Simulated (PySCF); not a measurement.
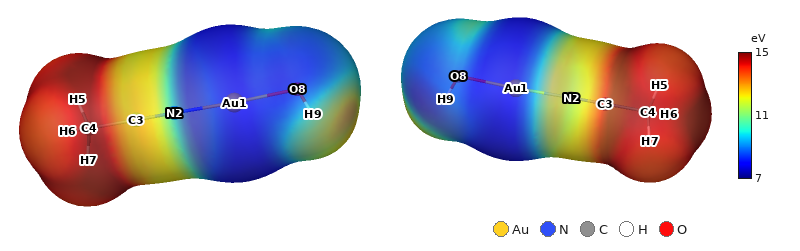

*Au(NCMe)(OH) (C2H4AuNO). Average local ionisation energy on the surface of electron density 0.001 a.u. (back view left, front view right).*

Computed with PySCF, PBE0/def2-SVPD, geometry: GFN2-xTB. Core potentials replace the inner electrons of Au; spin–orbit coupling isn't included. This is a single-reference result, which may miss multireference character in this system. No frequency check shows the geometry to be a minimum. GFN2-xTB bond lengths at metals and heavier atoms can be off by up to 0.1 Å and shapes distorted, which carries into these values.

Question: Locate the minima of the map.

Answer: The lowest value is 7.7 eV, 2.3 Å from Au1, and at like points elsewhere. Further minima include 8.0 eV, off the O8–H9 bond (1.9 to 2.0 Å from its atoms), and at like points elsewhere; 13.6 eV, 1.3 Å from H6, and at like points elsewhere. For comparison, the highest occupied orbital lies at −6.4 eV.

Question: What volume does the surface enclose, and what is the dipole moment?

Answer: About 118 Å³; the dipole moment is 8.6 D.

The PySCF run behind this (9 atoms in its input) took 15 s of wall time on one thread of Intel Xeon Platinum 8488C (Sapphire Rapids). The host was shared with other jobs.
